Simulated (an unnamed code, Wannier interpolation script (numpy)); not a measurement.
# 1 ML Cr on Cu(111), fcc site, 1 substrate layers: intrinsic spin Hall effect

Aim: the intrinsic spin Hall conductivity of 1 ML Cr on Cu(111), fcc site, 1 substrate layers and its change with filling.

Main program and level: unnamed code; PBE, plane waves, spinors with spin–orbit coupling; Wannier interpolation.

## Step 1: The starting structure

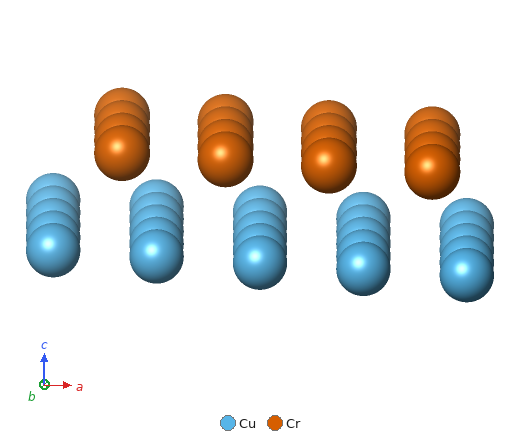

Start, viewed nearly edge on; copper blue, chromium orange. 4×4×1 cells are drawn. Some periodic images of atoms are drawn too.

The cell holds 2 atoms: 1 Cu and 1 Cr. Cell: a = 2.556 Å, b = 2.556 Å, c = 16.089 Å, α = 90.0°, β = 90.0°, γ = 120.0°. pseudomorphic film on a typed substrate lattice, hard-sphere layer spacings, unrelaxed, 14 A of vacuum. Vacuum lies along c.

 

## Step 2: Self-consistent run

Anomalous and spin Hall currents need spin–orbit coupling here, so the states are spinors from the start. The run fixes the density and the energy scale for the windows of the Wannier step. With the coupling on, the direction of the moments lowers the symmetry and decides which components may be finite. A path through the zone is solved too, as a test for the model.

Starting order: parallel moments, majority spin along (0.00, 0.00, 1.00).

input.yaml

```yaml
crystal:
  lattice:
    - [2.556191, 0.0, 0.0]
    - [-1.278096, 2.213726, 0.0]
    - [0.0, 0.0, 16.089453]
  atoms:
    - { symbol: Cu, position: [0.0, 0.0, 0.435068] }
    - { symbol: Cr, position: [0.666667, 0.333333, 0.564932], spin: 2.5, spin_axis: [0.0, 0.0, 1.0] }
kpoints:
  mp_grid: { grid: [9, 9, 1] }
  band_path:
    path:
      - [0.0, 0.0, 0.0]
      - [0.5000000046, -1.365e-07, 0.0]
      - [0.3333333364, 0.3333331937, 0.0]
      - [0.0, 0.0, 0.0]
    npoints: 15
scf:
  occupations: { method: fermi_dirac, width: 0.05 }
  n_extra_bands: 21
  max_iter: 120
hamiltonian:
  xc: pbe
  pseudopotentials: { kind: nc_fr }
magnetization:
  noncollinear: true
  spin_orbit: true
basis:
  ecutwfc: 1020.0
output:
  write_bands: true
  eigenvalues: true
checkpoint:
  write: ck
```

Run with:

```sh
$ dft run input.yaml --threads 2 --pin off --max-ram 6144MiB --backend cpu --events-out ev --progress --plain --runs-dir out
```

Numbers of over 12 decimals in the logs are rounded to 6 here.

What it wrote:

```text
Warning: the atoms were moved onto the symmetric positions of the space group found under crystal.symmetry.tolerance 1.0e-5 (fractional; no operation is sought that the atoms, as they stand in a round, miss by more than twice it, and no atom is moved by as much as it), and the run uses the moved positions. Before a round's move an operation carried an atom to 1.28e-6 Å from where it should land, the largest such dist [...]
Warning: basis.ecutwfc = 1020 eV is below the records' recommended 1278.935154 eV, and the density's cutoff is lower with it unless basis.ecutrho_ratio is high enough to keep the records' density cutoff: compare with a run at a higher cutoff
scf.n_extra_bands = 21 over 33 filled bands (N_el = 33.0): the run solves 54 bands
Engine: dft, aarch64-unknown-linux-gnu
Pseudopotentials: kind: nc_fr
Pseudopotential: Cu, nc_fr, valence charge 19, recommended cutoff 1251.723767 eV (normal), Cu.nc_fr.paw (PseudoDojo's, or run here from an input of PseudoDojo's: the run reads no file of this project's for it)
Pseudopotential: Cr, nc_fr, valence charge 14, recommended cutoff 1278.935154 eV (normal), Cr.nc_fr.paw (PseudoDojo's, or run here from an input of PseudoDojo's: the run reads no file of this project's for it)
Functional definition: PBE
  parameter kappa = 0.804
  parameter beta = 0.066725
  exchange = pbe_x(kappa = kappa, mu = beta*pi^2/3)
  correlation = pbe_c(beta = beta)
Crystal: 2 atoms, lattice volume = 91.045 Å³
Basis set: ecut = 1020 eV, 6791 PW (Γ)
Bands: 54, of which v1, the nominal top of the filled ones, is band 33 counted from 1 (32 counted from 0)
Symmetry: 3 space group operations + 3 with time reversal
Magnetic group: BNS 156.51 (UNI 1281), of the structure as read, at distance tolerance 4.5e-5 Å
k-points: 19 of 81 (time reversal used)
Projection manifold: j_resolved (fully-relativistic pseudo-atomic orbitals)
Non-local potential: Cu, projectors of the file, l = 0: 2, l = 1: 4, l = 2: 4
Non-local potential: Cr, projectors of the file, l = 0: 2, l = 1: 4, l = 2: 4
Initial density: superposition of atomic densities (neutral atoms: chi_scale 0, normalization atom)
Starting moments: Σ|m| = 2.5 μB on 1 of 2 sites
Initial wavefunctions: pseudopotential atomic-orbital guess
Functional: x = pbe(κ = 0.804, μ = 0.219515), c = pbe(β = 0.066725)
SCF iter   1: F=—  HF=-7579.136358 eV  |F-HF|=—  |Δ(HF+E_count)|=         —  Δρ=1.26e-1  dr2=1.82e1  dr2_m=1.71e0  ethr=3.10e-3  |M|=1.51e0 ∫|m|=1.58e0 μB  |m|>n=1.2e-1 m-floor=1.2e-1 τ_xc=0.0e0 mc-row=1.2e-1  β_m=0.30  ⟨swp⟩=13.6  Hψ=7828  notcnv=0  defer=135
preconditioner: auto → none  [metal: Δε(μ)=0.059 eV  Ē_g=8.869 eV  σ=0.050 eV  W_gap=0.28  n_scr=10 (ndim 8)  ℏωp=16.0 eV  f_vac=0.636  D(μ)=3.29/eV (n_scr^D=12)  sad-step TF]
SCF iter   2: F=—  HF=-7577.698748 eV  |F-HF|=—  |Δ(HF+E_count)|=    1.44e0  Δρ=5.95e-2  dr2=3.39e0  dr2_m=6.16e-1  ethr=3.10e-3  |M|=1.88e0 ∫|m|=1.89e0 μB  |m|>n=7.6e-2 m-floor=7.8e-2 τ_xc=5.7e-4 mc-row=7.8e-2 uncertified=92  β_m=0.30  ⟨swp⟩=3.0  Hψ=2302  notcnv=0  defer=224
SCF iter   3: F=—  HF=-7578.067774 eV  |F-HF|=—  |Δ(HF+E_count)|=   3.69e-1  Δρ=9.83e-2  dr2=3.21e1  dr2_m=1.73e-1  ethr=3.10e-3  |M|=1.90e0 ∫|m|=1.95e0 μB  |m|>n=5.0e-2 m-floor=5.3e-2 τ_xc=1.1e-3 mc-row=5.3e-2 uncertified=97  β_m=0.30  ⟨swp⟩=3.6  Hψ=2170  notcnv=0  defer=238
SCF iter   4: F=—  HF=-7577.705745 eV  |F-HF|=—  |Δ(HF+E_count)|=   3.62e-1  Δρ=5.13e-2  dr2=9.74e0  dr2_m=2.71e-1  ethr=3.10e-3  |M|=1.71e0 ∫|m|=1.74e0 μB  |m|>n=2.6e-2 m-floor=2.7e-2 τ_xc=1.7e-3 mc-row=2.7e-2 uncertified=172  β_m=0.30  ⟨swp⟩=2.9  Hψ=1630  notcnv=0  defer=208
SCF iter   5: F=—  HF=-7577.230449 eV  |F-HF|=—  |Δ(HF+E_count)|=   4.75e-1  Δρ=2.45e-2  dr2=5.20e-1  dr2_m=8.04e-2  ethr=3.10e-3  |M|=1.89e0 ∫|m|=1.90e0 μB  |m|>n=5.9e-3 m-floor=7.2e-3 τ_xc=1.5e-3 mc-row=7.2e-3 uncertified=307  β_m=0.30  ⟨swp⟩=2.0  Hψ=1320  notcnv=0  defer=215
SCF iter   6: F=—  HF=-7577.193728 eV  |F-HF|=—  |Δ(HF+E_count)|=   3.67e-2  Δρ=1.37e-2  dr2=1.98e-2  dr2_m=3.94e-2  ethr=1.58e-3  |M|=1.91e0 ∫|m|=1.93e0 μB  |m|>n=2.3e-5 m-floor=2.3e-5 τ_xc=1.9e-3 mc-row=2.3e-5 uncertified=7139  β_m=1.00  ⟨swp⟩=2.0  Hψ=1290  notcnv=0  defer=223
SCF iter   7: F=—  HF=-7577.213073 eV  |F-HF|=—  |Δ(HF+E_count)|=   1.93e-2  Δρ=8.99e-3  dr2=1.37e-2  dr2_m=1.69e-2  ethr=6.00e-5  |M|=1.83e0 ∫|m|=1.85e0 μB  |m|>n=0.0e0 m-floor=0.0e0 τ_xc=2.3e-3 mc-row=0.0e0 uncertified=15904  β_m=0.30  ⟨swp⟩=2.9  Hψ=1706  notcnv=0  defer=226
SCF iter   8: F=—  HF=-7577.214459 eV  |F-HF|=—  |Δ(HF+E_count)|=   1.39e-3  Δρ=7.49e-3  dr2=5.80e-3  dr2_m=1.17e-2  ethr=4.15e-5  |M|=1.82e0 ∫|m|=1.84e0 μB  |m|>n=4.6e-3 m-floor=9.3e-3 τ_xc=2.7e-3 mc-row=9.3e-3 uncertified=21032  β_m=0.30  ⟨swp⟩=1.7  Hψ=842  notcnv=0  defer=226
SCF iter   9: F=—  HF=-7577.216075 eV  |F-HF|=—  |Δ(HF+E_count)|=   1.62e-3  Δρ=6.25e-3  dr2=1.23e-3  dr2_m=8.16e-3  ethr=1.76e-5  |M|=1.81e0 ∫|m|=1.83e0 μB  |m|>n=6.2e-4 m-floor=1.4e-3 τ_xc=3.1e-3 mc-row=1.4e-3 uncertified=25267  β_m=0.30  ⟨swp⟩=2.0  Hψ=1115  notcnv=0  defer=226
SCF iter  10: F=—  HF=-7577.217576 eV  |F-HF|=—  |Δ(HF+E_count)|=   1.50e-3  Δρ=5.87e-3  dr2=1.41e-4  dr2_m=7.21e-3  ethr=3.73e-6  |M|=1.79e0 ∫|m|=1.80e0 μB  |m|>n=4.7e-3 m-floor=1.0e-2 τ_xc=3.4e-3 mc-row=1.0e-2 uncertified=26333  β_m=0.30  ⟨swp⟩=2.2  Hψ=1277  notcnv=0  defer=226
[...]
spin-set hold released at iteration 15 (site moments contracting): the magnetisation degrees of freedom join the quasi-Newton model from the next iteration; the mixer history was flushed
[...]
SCF iter  46: F=-7577.224102 eV  HF=-7577.259488 eV  |F-HF|=3.54e-2  |Δ(HF+E_count)|=   1.36e-3  Δρ=2.38e-3  dr2=3.68e-2  dr2_m=3.18e-4  ethr=7.79e-9  |M|=1.57e-1 ∫|m|=1.64e-1 μB  |m|>n=0.0e0 m-floor=0.0e0 τ_xc=2.6e-4 mc-row=0.0e0 uncertified=1  β_m=0.27  ⟨swp⟩=5.6  Hψ=3210  notcnv=0  defer=220  recentre
SCF iter  47: F=-7577.256980 eV  HF=-7577.257080 eV  |F-HF|=1.01e-4  |Δ(HF+E_count)|=   2.41e-3  Δρ=1.80e-3  dr2=7.37e-4  dr2_m=6.81e-4  ethr=7.79e-9  |M|=1.52e-1 ∫|m|=1.64e-1 μB  |m|>n=0.0e0 m-floor=0.0e0 τ_xc=2.4e-4 mc-row=0.0e0 uncertified=1  β_m=0.62  ⟨swp⟩=5.0  Hψ=2792  notcnv=0  defer=220
SCF iter  48: F=-7577.257391 eV  HF=-7577.257640 eV  |F-HF|=2.49e-4  |Δ(HF+E_count)|=   5.59e-4  Δρ=5.60e-4  dr2=3.16e-4  dr2_m=5.17e-5  ethr=7.79e-9  |M|=1.51e-1 ∫|m|=1.56e-1 μB  |m|>n=0.0e0 m-floor=0.0e0 τ_xc=2.6e-4 mc-row=0.0e0 uncertified=1  ⟨swp⟩=13.2  Hψ=7279  notcnv=0
Mixer restart at iter 48: flushing history
iteration 48: the SCF's residuals had fallen too slowly under its mixing. It goes on by minimising its free energy, and can end on another state than longer mixing would; under `scf.algorithm: density_mixing` no SCF does so, but by `scf.convergence.dm_fallback`
SCF iter  49: F=—  HF=-7577.257649 eV  |F-HF|=—  |Δ(HF+E_count)|=   9.04e-6  Δρ=4.51e-4  dr2=1.39e-4  dr2_m=1.79e-5  ethr=7.79e-9  |M|=1.48e-1 ∫|m|=1.52e-1 μB  |m|>n=0.0e0 m-floor=0.0e0 τ_xc=2.6e-4 mc-row=0.0e0 uncertified=1  ⟨swp⟩=6.1  Hψ=6600  notcnv=0
SCF iter  50: F=—  HF=-7577.257663 eV  |F-HF|=—  |Δ(HF+E_count)|=   1.42e-5  Δρ=9.58e-5  dr2=4.22e-6  dr2_m=1.92e-6  ethr=7.79e-9  |M|=1.36e-1 ∫|m|=1.39e-1 μB  |m|>n=0.0e0 m-floor=0.0e0 τ_xc=2.9e-4 mc-row=0.0e0 uncertified=1  ⟨swp⟩=5.3  Hψ=4972  notcnv=0
SCF iter  51: F=—  HF=-7577.257666 eV  |F-HF|=—  |Δ(HF+E_count)|=   3.48e-6  Δρ=1.64e-5  dr2=1.79e-7  dr2_m=5.50e-8  ethr=7.79e-9  |M|=1.27e-1 ∫|m|=1.29e-1 μB  |m|>n=0.0e0 m-floor=0.0e0 τ_xc=2.6e-4 mc-row=0.0e0 uncertified=1  ⟨swp⟩=3.6  Hψ=3865  notcnv=0
SCF iter  52: F=—  HF=-7577.257666 eV  |F-HF|=—  |Δ(HF+E_count)|=   1.16e-7  Δρ=3.50e-6  dr2=1.00e-8  dr2_m=1.19e-9  ethr=3.03e-10  |M|=1.25e-1 ∫|m|=1.28e-1 μB  |m|>n=0.0e0 m-floor=0.0e0 τ_xc=2.4e-4 mc-row=0.0e0 uncertified=1  ⟨swp⟩=2.4  Hψ=3281  notcnv=0
SCF iter  53: F=-7577.257666 eV  HF=-7577.257666 eV  |F-HF|=1.35e-10  |Δ(HF+E_count)|=   2.01e-9  Δρ=5.27e-7  dr2=1.65e-10  dr2_m=2.49e-11  ethr=3.04e-11  |M|=1.25e-1 ∫|m|=1.27e-1 μB  |m|>n=0.0e0 m-floor=0.0e0 τ_xc=2.4e-4 mc-row=0.0e0 uncertified=1  ⟨swp⟩=3.1  Hψ=3243  notcnv=0
SCF iter  54: F=-7577.257666 eV  HF=-7577.257666 eV  |F-HF|=9.46e-11  |Δ(HF+E_count)|=  1.09e-11  Δρ=5.31e-7  dr2=1.65e-10  dr2_m=2.55e-11  ethr=1.00e-12  |M|=1.25e-1 ∫|m|=1.27e-1 μB  |m|>n=0.0e0 m-floor=0.0e0 τ_xc=2.4e-4 mc-row=0.0e0 uncertified=1  ⟨swp⟩=1.8  Hψ=3352  notcnv=0
at 10 of the mixer's solves, the last at iteration 41, it left a direction of its history that read negative out of its fit and stepped the other way along it
SCF 1 converged in 54 iterations: F = -7577.257666 eV  dr2 = 1.65e-10
NSCF: frozen V_eff on 46 k-points
WARN: this state was not checked for a lower one beside it: the run's test of it (scf.lower_state_search) could not run behind this SCF: none is made under non-collinear spin (noncollinear)
SCF converged after 54 iterations
Stability not told: the lowest value that the SCF's own minimisation read on its close, 1.2e-1 (residual 3.1e-3), is positive but too near zero to vouch for directions that it does not look along: no lower mode is shown, and none is ruled out
Magnetization: |M| = 0.1248 μB,  M = (+0.0000, -0.0000, +0.1248) μB
Absolute magnetization: 0.1275 μB (∫|m|)
  site 0: m = (+0.0000, -0.0000, +0.0090) μB, |m| = 0.0090 μB  (R = 1.05 Å)
  site 1: m = (+0.0000, -0.0000, +0.0976) μB, |m| = 0.0976 μB  (R = 1.05 Å)
Free energy (F): -7577.257666 eV
Harris-Foulkes:  -7577.257666 eV  (|F-HF|=9.46e-11)
Internal energy: -7577.234174 eV  (E = F + TS)
E sigma→0 (E₀):  -7577.245920 eV
Entropy (-TS):   -0.023492 eV (-11.746 meV/atom)
Fermi energy:    1.269153 eV
--- Per-component energies (eV) ---
  E_band       = -1047.571702
  E_kinetic    = 3411.615879
  E_local      = -33454.982855  (includes V_loc(G=0)·N_el)
  E_nonlocal   = -1082.081403
  E_hartree    = 15547.522430
  E_xc         = -990.338900
  E_vxc        = -1017.168170  (∫ρ·V_xc dr)
  E_ewald      = 8991.030677
  E_smearing   = -0.023492  (= −TS)
  E_closure    = -0.000000  (closes the sum)
  Σ components = -7577.257666   (vs F -7577.257666, Δ=0.00e0)
--- Band table (eV; the first three rows and the last of 19) ---
  k-point 0: bands = [... 29 lower, -0.8315, 0.2964, 0.3478, 1.1344, 1.2016, 1.2112, 1.2786, 1.4371, ... 17 higher]
  k-point 1: bands = [... 29 lower, -0.8923, 0.6110, 0.6612, 0.9351, 1.0033, 1.2544, 1.3276, 1.4364, ... 17 higher]
  k-point 2: bands = [... 29 lower, -0.8411, 0.5548, 0.6288, 0.7273, 0.8038, 1.6651, 1.7286, 2.1594, ... 17 higher]
  k-point 18: bands = [... 29 lower, 0.5619, 0.5827, 0.6580, 0.7929, 0.8721, 1.9461, 2.0225, 6.3958, ... 17 higher]
```

Run time: 6.4 min. Hardware: 2 threads of Arm Neoverse V2, shared host; peak memory 1.6 GiB.

This step gave:

```yaml
fermi_energy: 1.269 eV
magnetization: 0.1248 μB
```

Spin moment about the atom, smooth weight 0.5 Å wide by atom:

| atom | x (μB) | y (μB) | z (μB) | size |
| --- | --- | --- | --- | --- |
| Cu1 | 0.0000 | 0.0000 | 0.0124 | 0.0124 |
| Cr2 | 0.0000 | 0.0000 | 0.0951 | 0.0951 |

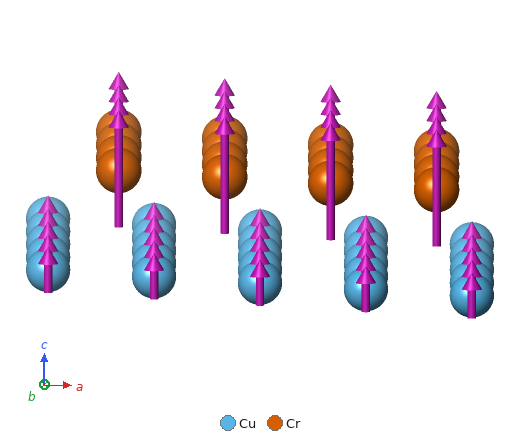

Spin moment about the atom, smooth weight 0.5 Å wide as arrows, the longest 0.0951 μB. Each arrow also spans its atom, so small moments look longer than they are. 4×4×1 cells are drawn. Some periodic images of atoms are drawn too.

The largest moment falls to 0.095 μB, under the 0.15 μB that was set as the limit, so the next steps treat the state as non-magnetic and average over time reversal.

The cutoff lies under the one recommended for these potentials, to save time; total energies need not be converged at it.

## Step 3: Overlaps and projections

The dense sums are done on a tight-binding model made from this coarse mesh. The frozen window covers the Fermi energy, where the model has to be best; the outer window reaches high to give the trial orbitals states to project on.

Trial orbitals: Cu 4s, Cu 4p, Cu 3d, Cr 4s, Cr 4p and Cr 3d (36 spinor functions). The windows are counted from the Fermi energy of the run before: outer to 38.0 eV above it, frozen to 3.0 eV.

input.yaml, the sections that differ from step 2:

```yaml
kpoints:
  mp_grid: { grid: [9, 9, 1] }
checkpoint:
  read: ck
  post_process_only: true
output:
  wannier:
    kmesh: [6, 6, 1]
    projections:
      - { species: Cu, l: s, shell: 4 }
      - { species: Cu, l: p, shell: 4 }
      - { species: Cu, l: d, shell: 3 }
      - { species: Cr, l: s, shell: 4 }
      - { species: Cr, l: p, shell: 4 }
      - { species: Cr, l: d, shell: 3 }
    seedname: w
    disentanglement: { window: [-6.42, 39.27], frozen_window: [-6.42, 4.27] }
# crystal, scf, hamiltonian, magnetization, basis: as in step 2
```

What it wrote:

```text
[...]
Cu: the file doesn't list 4p, so it is added from the neutral free atom
Cr: the file doesn't list 4p, so it is added from the neutral free atom
[...]
Crystal: 2 atoms, lattice volume = 91.045 Å³
Basis set: ecut = 1020 eV, 6791 PW (Γ)
Bands: 54, of which v1, the nominal top of the filled ones, is band 33 counted from 1 (32 counted from 0)
Symmetry: 3 space group operations + 3 with time reversal
[...]
k-points: 19 of 81 (time reversal used)
Projection manifold: j_resolved (fully-relativistic pseudo-atomic orbitals)
[...]
Stability of the state it starts from, as read at its close in the noncollinear treatment: read near zero (lowest Ritz value 0.12 of the free energy's curvature over one without interaction, by its minimisation under the symmetry group of the SCF that read it)
Starting moments: Σ|m| = 2.5 μB on 1 of 2 sites; this step starts from the density that it was given
[...]
NSCF: frozen V_eff on 19 k-points
SCF 1: post-processed at a frozen density
[...]
the Wannier pass solved 12 of the 36 points of its mesh, and has the states at the others by symmetry: states obtained by the crystal's operations at points that were solved too leave a residual of 3.57e-13 eV (read by the count's bands and the next), within 1.11e-5 eV
[...]
post-processed at a frozen density (a non-self-consistent diagonalisation pass)
Frozen density: held to its close (this run's Kohn–Sham map moves it by 0.999 times the closing residual that it is held to, a close tighter than 2.5e-8 e/Å³ being held as that figure; up to 4 times is held)
Magnetization: |M| = 0.1248 μB,  M = (+0.0000, -0.0000, +0.1248) μB
Absolute magnetization: 0.1275 μB (∫|m|)
  site 0: m = (+0.0000, -0.0000, +0.0090) μB, |m| = 0.0090 μB  (R = 1.05 Å)
  site 1: m = (+0.0000, -0.0000, +0.0976) μB, |m| = 0.0976 μB  (R = 1.05 Å)
Free energy (F): -7577.257666 eV
[...]
Internal energy: -7577.234174 eV  (E = F + TS)
E sigma→0 (E₀):  -7577.245920 eV
Entropy (-TS):   -0.023492 eV (-11.746 meV/atom)
Fermi energy:    1.269153 eV
[...]
--- Band table (eV; the first three rows and the last of 19) ---
  k-point 0: bands = [... 29 lower, -0.8315, 0.2964, 0.3478, 1.1344, 1.2016, 1.2112, 1.2786, 1.4371, ... 17 higher]
  k-point 1: bands = [... 29 lower, -0.8923, 0.6110, 0.6612, 0.9351, 1.0033, 1.2544, 1.3276, 1.4364, ... 17 higher]
  k-point 2: bands = [... 29 lower, -0.8411, 0.5548, 0.6288, 0.7273, 0.8038, 1.6651, 1.7286, 2.1594, ... 17 higher]
  k-point 18: bands = [... 29 lower, 0.5619, 0.5827, 0.6580, 0.7929, 0.8721, 1.9461, 2.0225, 6.3958, ... 17 higher]
```

Wall time 8.5 min (2 threads); peak memory 2.4 GiB.

The run wrote the overlaps, projections and energies for the next step.

(Continued in part 2 of 2.)

[Logs and program files are shortened in this print: banners, set-up blocks, solver, clock and traceback lines can be left out without a mark of their own.]

[Logs are printed without paths, hosts, clocks, repeated set-up lines and the standing remarks that a program may print on its own settings, such as how far it seeks lower states.]

[Hosts, paths, dates, database ids (printed as entryN), source tags and the programs' standing remarks are cut or masked in the printed files.]

[Where a cell is said to come from a database of computed structures, the database is the Materials Project.]

[Lattice constants of own cells that a recipe calls measured were typed without a cited source.]

[This study's Quantum ESPRESSO runs used version 7.5.]
